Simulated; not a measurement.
Run report: CH2Si, geometry relaxation (part 1 of 2)

CH2Si (slab, 8 atoms in the cell), computed with DFT PBE+D3(BJ), scalar-relativistic, plane waves, PAW, no spin polarisation.

The input holds or restrains some coordinates.

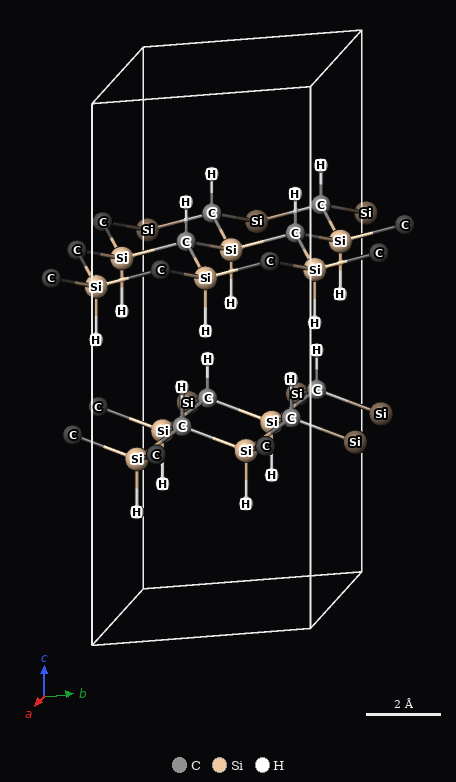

*The structure as given in the input (ball-and-stick view of the 2 × 2 repeat of the cell, with the vacuum cut short, seen slightly off an axis; neighbours outside the cell are drawn fainter).*

Near neighbours in the crystal (not all of them lie inside the picture): C has 1 H at 1.11 Å and 3 Si at 1.89 Å; Si has 3 C at 1.89 Å and 1 H at 1.49 to 1.50 Å; H has 1 C at 1.11 Å; H has 1 Si at 1.49 to 1.50 Å.

### Input file
```yaml
crystal:
  lattice:
    - [3.1097591891, 0.0, 0.0]
    - [-1.5548795945, 2.6931304574, 0.0]
    - [0.0, 0.0, 23.8580033792]
  atoms:
    - { symbol: C, position: [0.3333333333, 0.6666666667, 0.2754405497] }
    - { symbol: Si, position: [0.6666666667, 0.3333333333, 0.2513100173] }
    - { symbol: H, position: [0.3333333333, 0.6666666667, 0.3217679824] }
    - { symbol: H, position: [0.6666666667, 0.3333333333, 0.1886159512] }
    - { symbol: C, position: [1.1666666667, 0.6666666667, 0.4879876102] }
    - { symbol: Si, position: [0.8333333333, 1.0, 0.463804058] }
    - { symbol: H, position: [1.1666666667, 0.6666666667, 0.5343560338] }
    - { symbol: H, position: [0.8333333333, 1.0, 0.4011747193] }
basis:
  ecutwfc: 420
kpoints:
  mp_grid: { grid: [9, 9, 1] }
hamiltonian:
  xc: pbe
  dispersion: d3bj
scf:
  occupations: { method: gaussian, width: 0.05 }
output:
  forces: true
  eigenvalues: true
relax:
  adjacent_minimum: "off"
  f_tol: 0.003
  max_steps: 20
  constraints: [{ site: 3 }, { sites: [0, 1, 2, 4, 5, 6, 7], fix: xy }]
efield:
  axis: 3
  dipole_correction: true
  ramp_width: 0.04
```

Machine: 1 thread of Arm Neoverse N1, 98 GiB of memory available, shared host.

Launch command:
```bash
dft run input.yaml --threads 1 --pin off --max-ram 3072MiB --backend cpu --events-out ev --progress --plain --runs-dir out
```

### What the program printed
```
Engine: dft, aarch64-unknown-linux-gnu
Pseudopotentials: kind: paw
Pseudopotential: C, paw, valence charge 4, recommended cutoff 420 eV (normal), C.paw
Pseudopotential: Si, paw, valence charge 4, recommended cutoff 420 eV (normal), Si.paw
Pseudopotential: H, paw, valence charge 1, recommended cutoff 420 eV (normal), H.paw
Functional definition: PBE
  parameter kappa = 0.804
  parameter beta = 0.06672455060314922
  exchange = pbe_x(kappa = kappa, mu = beta*pi^2/3)
  correlation = pbe_c(beta = beta)
Crystal: 8 atoms, lattice volume = 199.810 Å³
Basis set: ecut = 420 eV, 3859 PW (Γ), exchange–correlation on 48×48×320 points (8 copies of the dense FFT grid, shifted against one another)
Bands: 18, of which v1, the nominal top of the filled ones, is band 10 counted from 1 (9 counted from 0)
Symmetry: 1 space group operations
Space group: P1 (ITA 1), of the structure as read, at distance tolerance 5.8e-5 Å
k-points: 41 of 81 (time reversal used)
Non-local potential: C, projectors of the file, l = 0: 2, l = 1: 2, l = 2: 1
Non-local potential: Si, projectors of the file, l = 0: 2, l = 1: 2, l = 2: 2
Non-local potential: H, projectors of the file, l = 0: 2, l = 1: 1
PAW form: soft (Blöchl's): semilocal exchange-correlation on the pseudo side does not see the compensation charge
PAW one-centre angular grid: C, 110 points (default); XC on 64 Gauss nodes
PAW one-centre angular grid: Si, 110 points (default); XC on 64 Gauss nodes
PAW one-centre angular grid: H, 110 points (default); XC on 64 Gauss nodes
Initial density: superposition of atomic densities (neutral atoms: chi_scale 0, normalization atom), corrected by the library's trained network
Initial wavefunctions: pseudopotential atomic-orbital guess
Functional: x = pbe(κ = 0.804, μ = 0.2195149727645171), c = pbe(β = 0.06672455060314922)
SCF iter   1: F=—  HF=-1838.814742 eV  |F-HF|=—  |Δ(HF+E_count)|=         —  Δρ=2.38e-3  dr2=3.99e-2  ethr=1.77e-3  p=0.083 e·Å  D=7.50e-2 V/Å  ΔV_dip=-1.79 eV  dr2_dipole=7.01e-3  V_vac-E_F(+/−)=2.76/4.55 eV  ⟨swp⟩=8.3  Hψ=5502  notcnv=0  defer=7
efield: sawtooth ramp at fractional position 0.8415 (placed from the atoms, in the widest stretch of the axis that holds none; the zero of the levels goes with the place), width 0.0400; the density the first Hamiltonian is built on has a dipole p = 0.083 e·Å; the dipole correction subtracts the counter field D = 7.50e-2 V/Å, which shifts the + side's vacuum level by -1.79 eV against the − side's; the planar-averaged density in the ramp window peaks in size at 3.0e-5 e/Å³
preconditioner: auto → none  [insulator: Δε(μ)=3.232 eV  Ē_g=11.853 eV  σ=0.050 eV  W_gap=1.00  n_scr=14 (ndim 8)  ℏωp=11.7 eV  f_vac=0.556  D(μ)=0.00/eV (n_scr^D=0)  ε∞_Penn≈2.0]
SCF iter   2: F=—  HF=-1838.798763 eV  |F-HF|=—  |Δ(HF+E_count)|=   1.60e-2  Δρ=1.49e-3  dr2=7.40e-3  ethr=1.99e-4  p=0.145 e·Å  D=1.31e-1 V/Å  ΔV_dip=-3.13 eV  dr2_dipole=4.80e-7  V_vac-E_F(+/−)=2.00/5.13 eV  ⟨swp⟩=3.9  Hψ=1679  notcnv=0  defer=137
SCF iter   3: F=—  HF=-1838.798988 eV  |F-HF|=—  |Δ(HF+E_count)|=   2.25e-4  Δρ=5.86e-4  dr2=2.42e-3  ethr=3.70e-5  p=0.145 e·Å  D=1.32e-1 V/Å  ΔV_dip=-3.14 eV  dr2_dipole=9.36e-4  V_vac-E_F(+/−)=1.91/5.05 eV  ⟨swp⟩=2.1  Hψ=1428  notcnv=0  defer=129
SCF iter   4: F=—  HF=-1838.798673 eV  |F-HF|=—  |Δ(HF+E_count)|=   3.15e-4  Δρ=3.93e-4  dr2=8.62e-4  ethr=1.21e-5  p=0.164 e·Å  D=1.48e-1 V/Å  ΔV_dip=-3.54 eV  dr2_dipole=1.54e-4  V_vac-E_F(+/−)=1.75/5.30 eV  ⟨swp⟩=2.7  Hψ=1122  notcnv=0  defer=129
SCF iter   5: F=—  HF=-1838.798560 eV  |F-HF|=—  |Δ(HF+E_count)|=   1.13e-4  Δρ=1.48e-4  dr2=6.46e-5  ethr=4.31e-6  p=0.161 e·Å  D=1.46e-1 V/Å  ΔV_dip=-3.48 eV  dr2_dipole=2.81e-6  V_vac-E_F(+/−)=1.75/5.24 eV  ⟨swp⟩=1.5  Hψ=1059  notcnv=0  defer=128
SCF iter   6: F=—  HF=-1838.798540 eV  |F-HF|=—  |Δ(HF+E_count)|=   2.02e-5  Δρ=3.83e-5  dr2=3.86e-6  ethr=3.23e-7  p=0.161 e·Å  D=1.46e-1 V/Å  ΔV_dip=-3.49 eV  dr2_dipole=3.92e-7  V_vac-E_F(+/−)=1.74/5.23 eV  ⟨swp⟩=2.0  Hψ=904  notcnv=0  defer=128
SCF iter   7: F=—  HF=-1838.798543 eV  |F-HF|=—  |Δ(HF+E_count)|=   2.95e-6  Δρ=1.63e-5  dr2=1.13e-6  ethr=1.93e-8  p=0.161 e·Å  D=1.46e-1 V/Å  ΔV_dip=-3.48 eV  dr2_dipole=6.45e-8  V_vac-E_F(+/−)=1.74/5.22 eV  ⟨swp⟩=2.3  Hψ=979  notcnv=0  defer=128
iter 8 did not close the SCF: its close was put off until two iterations running show no level that it waits for move by more than its bar (scf_convergence_deferred on its scf_iter line)
SCF iter   8: F=-1838.798543 eV  HF=-1838.798543 eV  |F-HF|=9.53e-8  |Δ(HF+E_count)|=   1.09e-8  Δρ=7.86e-6  dr2=6.36e-8  ethr=1.12e-9  p=0.161 e·Å  D=1.46e-1 V/Å  ΔV_dip=-3.48 eV  dr2_dipole=9.49e-11  V_vac-E_F(+/−)=1.74/5.22 eV  ⟨swp⟩=14.4  Hψ=5031  notcnv=0
iter 9 did not close the SCF: its close was put off until two iterations running show no level that it waits for move by more than its bar (scf_convergence_deferred on its scf_iter line)
SCF iter   9: F=-1838.798543 eV  HF=-1838.798543 eV  |F-HF|=2.51e-9  |Δ(HF+E_count)|=   1.09e-7  Δρ=1.32e-6  dr2=3.14e-9  ethr=3.18e-10  p=0.161 e·Å  D=1.46e-1 V/Å  ΔV_dip=-3.48 eV  dr2_dipole=1.55e-10  V_vac-E_F(+/−)=1.74/5.22 eV  ⟨swp⟩=8.4  Hψ=3675  notcnv=0
iter 10 did not close the SCF: its close was put off until two iterations running show no level that it waits for move by more than its bar (scf_convergence_deferred on its scf_iter line)
SCF iter  10: F=-1838.798543 eV  HF=-1838.798543 eV  |F-HF|=2.29e-10  |Δ(HF+E_count)|=   3.81e-9  Δρ=3.49e-7  dr2=2.54e-10  ethr=1.57e-11  p=0.161 e·Å  D=1.46e-1 V/Å  ΔV_dip=-3.48 eV  dr2_dipole=5.06e-13  V_vac-E_F(+/−)=1.74/5.22 eV  ⟨swp⟩=2.8  Hψ=2570  notcnv=0
SCF iter  11: F=-1838.798543 eV  HF=-1838.798543 eV  |F-HF|=5.71e-11  |Δ(HF+E_count)|=  2.77e-10  Δρ=1.19e-7  dr2=2.45e-11  ethr=1.27e-12  p=0.161 e·Å  D=1.46e-1 V/Å  ΔV_dip=-3.48 eV  dr2_dipole=3.38e-14  V_vac-E_F(+/−)=1.74/5.22 eV  ⟨swp⟩=1.6  Hψ=2151  notcnv=0
SCF 1 converged in 11 iterations: F = -1838.798543 eV  dr2 = 2.45e-11
  greatest PAW one-centre occupation: 0.646 electrons in one spin orbital (limit 2), on the C atom at site 0 (counted from 0), in its partial waves of l = 0
relax step   1: F+E_penalty+E_count = -1838.79854287 eV  Δ(F+E_penalty+E_count) = +0.000e0 eV  max|allowed force component| = 1.613e-2 eV/Å  Δτ_max = 0.0000 Å  (11 SCF iters, dr2 threshold 2.25e-7 eV, accepted)
Initial density: handed on by an earlier stage of this run
Initial wavefunctions: those handed on with the density
iter 1 solved again at ethr=2.70e-4 eV; its pass at ethr=3.10e-3 eV (dr2=5.40e-2 eV) is discarded
SCF iter   1: F=—  HF=-1838.811441 eV  |F-HF|=—  |Δ(HF+E_count)|=         —  Δρ=5.97e-3  dr2=5.83e-2  ethr=2.70e-4  p=0.161 e·Å  D=1.46e-1 V/Å  ΔV_dip=-3.48 eV  dr2_dipole=1.56e-3  V_vac-E_F(+/−)=1.67/5.15 eV  ⟨swp⟩=1.0  Hψ=3695  notcnv=0  defer=143
efield: sawtooth ramp at fractional position 0.8415 (handed on by an earlier solve), width 0.0400; the density the first Hamiltonian is built on has a dipole p = 0.161 e·Å; the dipole correction subtracts the counter field D = 1.46e-1 V/Å, which shifts the + side's vacuum level by -3.48 eV against the − side's; the planar-averaged density in the ramp window peaks in size at 1.0e-6 e/Å³
preconditioner: auto → none  [insulator: Δε(μ)=2.189 eV  Ē_g=11.653 eV  σ=0.050 eV  W_gap=1.00  n_scr=14 (ndim 8)  ℏωp=11.7 eV  f_vac=0.567  D(μ)=0.00/eV (n_scr^D=0)  ε∞_Penn≈2.0]
SCF iter   2: F=—  HF=-1838.806220 eV  |F-HF|=—  |Δ(HF+E_count)|=   5.22e-3  Δρ=1.92e-3  dr2=2.57e-2  ethr=2.70e-4  p=0.191 e·Å  D=1.73e-1 V/Å  ΔV_dip=-4.12 eV  dr2_dipole=4.28e-3  V_vac-E_F(+/−)=1.35/5.47 eV  ⟨swp⟩=3.5  Hψ=1371  notcnv=0  defer=139
SCF iter   3: F=—  HF=-1838.800459 eV  |F-HF|=—  |Δ(HF+E_count)|=   5.76e-3  Δρ=1.96e-3  dr2=5.88e-3  ethr=1.28e-4  p=0.159 e·Å  D=1.44e-1 V/Å  ΔV_dip=-3.43 eV  dr2_dipole=2.92e-4  V_vac-E_F(+/−)=1.75/5.17 eV  ⟨swp⟩=3.0  Hψ=1397  notcnv=0  defer=136
SCF iter   4: F=—  HF=-1838.799801 eV  |F-HF|=—  |Δ(HF+E_count)|=   6.57e-4  Δρ=7.71e-4  dr2=9.09e-4  ethr=2.94e-5  p=0.162 e·Å  D=1.46e-1 V/Å  ΔV_dip=-3.49 eV  dr2_dipole=1.58e-6  V_vac-E_F(+/−)=1.73/5.22 eV  ⟨swp⟩=1.9  Hψ=714  notcnv=0  defer=137
SCF iter   5: F=—  HF=-1838.799692 eV  |F-HF|=—  |Δ(HF+E_count)|=   1.10e-4  Δρ=1.86e-4  dr2=4.15e-5  ethr=4.55e-6  p=0.160 e·Å  D=1.45e-1 V/Å  ΔV_dip=-3.46 eV  dr2_dipole=3.87e-6  V_vac-E_F(+/−)=1.75/5.20 eV  ⟨swp⟩=2.4  Hψ=919  notcnv=0  defer=137
SCF iter   6: F=—  HF=-1838.799725 eV  |F-HF|=—  |Δ(HF+E_count)|=   3.29e-5  Δρ=5.53e-5  dr2=1.05e-5  ethr=2.08e-7  p=0.161 e·Å  D=1.46e-1 V/Å  ΔV_dip=-3.47 eV  dr2_dipole=1.48e-6  V_vac-E_F(+/−)=1.74/5.22 eV  ⟨swp⟩=2.1  Hψ=976  notcnv=0  defer=137
SCF iter   7: F=—  HF=-1838.799701 eV  |F-HF|=—  |Δ(HF+E_count)|=   2.36e-5  Δρ=1.41e-5  dr2=1.70e-7  ethr=5.25e-8  p=0.160 e·Å  D=1.45e-1 V/Å  ΔV_dip=-3.46 eV  dr2_dipole=1.81e-13  V_vac-E_F(+/−)=1.75/5.21 eV  ⟨swp⟩=2.1  Hψ=880  notcnv=0  defer=137
SCF iter   8: F=—  HF=-1838.799701 eV  |F-HF|=—  |Δ(HF+E_count)|=   1.42e-7  Δρ=5.98e-6  dr2=3.54e-8  ethr=8.51e-10  p=0.160 e·Å  D=1.45e-1 V/Å  ΔV_dip=-3.46 eV  dr2_dipole=6.64e-10  V_vac-E_F(+/−)=1.75/5.21 eV  ⟨swp⟩=2.1  Hψ=986  notcnv=0  defer=137
SCF iter   9: F=-1838.799701 eV  HF=-1838.799701 eV  |F-HF|=1.03e-9  |Δ(HF+E_count)|=   2.50e-8  Δρ=1.35e-6  dr2=2.16e-9  ethr=8.13e-11  p=0.160 e·Å  D=1.45e-1 V/Å  ΔV_dip=-3.46 eV  dr2_dipole=7.26e-11  V_vac-E_F(+/−)=1.75/5.21 eV  ⟨swp⟩=12.4  Hψ=4388  notcnv=0
SCF 2 converged in 9 iterations: F = -1838.799701 eV  dr2 = 2.16e-9
relax step   2: F+E_penalty+E_count = -1838.79970117 eV  Δ(F+E_penalty+E_count) = -1.158e-3 eV  max|allowed force component| = 6.858e-3 eV/Å  Δτ_max = 0.0601 Å  (9 SCF iters, accepted)
iter 1 solved again at ethr=5.70e-4 eV; its pass at ethr=3.10e-3 eV (dr2=1.14e-1 eV) is discarded
SCF iter   1: F=—  HF=-1838.826008 eV  |F-HF|=—  |Δ(HF+E_count)|=         —  Δρ=8.74e-3  dr2=1.26e-1  ethr=5.70e-4  p=0.160 e·Å  D=1.45e-1 V/Å  ΔV_dip=-3.46 eV  dr2_dipole=3.88e-3  V_vac-E_F(+/−)=1.64/5.10 eV  ⟨swp⟩=1.0  Hψ=3731  notcnv=0  defer=146
efield: sawtooth ramp at fractional position 0.8415 (handed on by an earlier solve), width 0.0400; the density the first Hamiltonian is built on has a dipole p = 0.160 e·Å; the dipole correction subtracts the counter field D = 1.45e-1 V/Å, which shifts the + side's vacuum level by -3.46 eV against the − side's; the planar-averaged density in the ramp window peaks in size at 4.7e-7 e/Å³
eigensolver tolerance schedule calibrated: the retry pair's looser diagonalisation under-reported the residual by θ = 0.09 (0.13/decade); ethr = c·dr2/N_el runs at the constant in force after the calibration composes with the one it found (an armed cap, an earlier calibration), c = 6.1e-2
preconditioner: auto → none  [insulator: Δε(μ)=2.298 eV  Ē_g=11.671 eV  σ=0.050 eV  W_gap=1.00  n_scr=14 (ndim 8)  ℏωp=11.7 eV  f_vac=0.572  D(μ)=0.00/eV (n_scr^D=0)  ε∞_Penn≈2.0]
SCF iter   2: F=—  HF=-1838.814408 eV  |F-HF|=—  |Δ(HF+E_count)|=   1.16e-2  Δρ=2.83e-3  dr2=5.45e-2  ethr=3.84e-4  p=0.207 e·Å  D=1.87e-1 V/Å  ΔV_dip=-4.46 eV  dr2_dipole=1.05e-2  V_vac-E_F(+/−)=1.15/5.62 eV  ⟨swp⟩=4.2  Hψ=1574  notcnv=0  defer=146
SCF iter   3: F=—  HF=-1838.802029 eV  |F-HF|=—  |Δ(HF+E_count)|=   1.24e-2  Δρ=2.88e-3  dr2=1.29e-2  ethr=1.67e-4  p=0.157 e·Å  D=1.42e-1 V/Å  ΔV_dip=-3.39 eV  dr2_dipole=7.41e-4  V_vac-E_F(+/−)=1.75/5.14 eV  ⟨swp⟩=3.3  Hψ=1655  notcnv=0  defer=142
SCF iter   4: F=—  HF=-1838.800505 eV  |F-HF|=—  |Δ(HF+E_count)|=   1.52e-3  Δρ=1.15e-3  dr2=1.94e-3  ethr=3.94e-5  p=0.162 e·Å  D=1.46e-1 V/Å  ΔV_dip=-3.50 eV  dr2_dipole=2.74e-6  V_vac-E_F(+/−)=1.73/5.22 eV  ⟨swp⟩=2.0  Hψ=980  notcnv=0  defer=140
SCF iter   5: F=—  HF=-1838.800263 eV  |F-HF|=—  |Δ(HF+E_count)|=   2.41e-4  Δρ=2.78e-4  dr2=8.83e-5  ethr=5.93e-6  p=0.159 e·Å  D=1.44e-1 V/Å  ΔV_dip=-3.44 eV  dr2_dipole=8.29e-6  V_vac-E_F(+/−)=1.75/5.20 eV  ⟨swp⟩=2.2  Hψ=961  notcnv=0  defer=140
SCF iter   6: F=—  HF=-1838.800251 eV  |F-HF|=—  |Δ(HF+E_count)|=   1.29e-5  Δρ=8.28e-5  dr2=2.41e-5  ethr=2.70e-7  p=0.161 e·Å  D=1.45e-1 V/Å  ΔV_dip=-3.47 eV  dr2_dipole=2.84e-6  V_vac-E_F(+/−)=1.75/5.22 eV  ⟨swp⟩=2.3  Hψ=1028  notcnv=0  defer=140
SCF iter   7: F=—  HF=-1838.800248 eV  |F-HF|=—  |Δ(HF+E_count)|=   2.95e-6  Δρ=2.01e-5  dr2=3.08e-7  ethr=7.36e-8  p=0.160 e·Å  D=1.45e-1 V/Å  ΔV_dip=-3.46 eV  dr2_dipole=4.90e-10  V_vac-E_F(+/−)=1.75/5.21 eV  ⟨swp⟩=2.4  Hψ=925  notcnv=0  defer=140
SCF iter   8: F=—  HF=-1838.800224 eV  |F-HF|=—  |Δ(HF+E_count)|=   2.40e-5  Δρ=7.19e-6  dr2=6.06e-8  ethr=9.41e-10  p=0.160 e·Å  D=1.45e-1 V/Å  ΔV_dip=-3.46 eV  dr2_dipole=1.24e-9  V_vac-E_F(+/−)=1.75/5.21 eV  ⟨swp⟩=2.0  Hψ=1124  notcnv=0  defer=140
iter 9 did not close the SCF: its close was put off until two iterations running show no level that it waits for move by more than its bar (scf_convergence_deferred on its scf_iter line)
SCF iter   9: F=-1838.800224 eV  HF=-1838.800224 eV  |F-HF|=2.55e-10  |Δ(HF+E_count)|=   3.41e-8  Δρ=1.58e-6  dr2=3.74e-9  ethr=2.75e-11  p=0.160 e·Å  D=1.45e-1 V/Å  ΔV_dip=-3.46 eV  dr2_dipole=2.02e-10  V_vac-E_F(+/−)=1.75/5.21 eV  ⟨swp⟩=11.7  Hψ=4690  notcnv=0
iter 10 did not close the SCF: its close was put off until two iterations running show no level that it waits for move by more than its bar (scf_convergence_deferred on its scf_iter line)
SCF iter  10: F=-1838.800224 eV  HF=-1838.800224 eV  |F-HF|=1.49e-10  |Δ(HF+E_count)|=   1.61e-9  Δρ=4.30e-7  dr2=1.90e-10  ethr=1.14e-11  p=0.160 e·Å  D=1.45e-1 V/Å  ΔV_dip=-3.46 eV  dr2_dipole=5.13e-13  V_vac-E_F(+/−)=1.75/5.21 eV  ⟨swp⟩=3.7  Hψ=2849  notcnv=0
SCF iter  11: F=-1838.800224 eV  HF=-1838.800224 eV  |F-HF|=7.05e-12  |Δ(HF+E_count)|=  1.73e-10  Δρ=1.05e-7  dr2=2.41e-11  ethr=1.00e-12  p=0.160 e·Å  D=1.45e-1 V/Å  ΔV_dip=-3.46 eV  dr2_dipole=1.46e-12  V_vac-E_F(+/−)=1.75/5.21 eV  ⟨swp⟩=2.4  Hψ=2217  notcnv=0
SCF 3 converged in 11 iterations: F = -1838.800224 eV  dr2 = 2.41e-11
relax step   3: F+E_penalty+E_count = -1838.80022365 eV  Δ(F+E_penalty+E_count) = -5.225e-4 eV  max|allowed force component| = 1.100e-2 eV/Å  Δτ_max = 0.0876 Å  (11 SCF iters, accepted)
```

Run time: the PBE+D3(BJ) relaxation behind this (8 atoms in its input) needed 2.9 min on one thread of Arm Neoverse N1. The machine was shared, so the time is rough. The program was a development build.
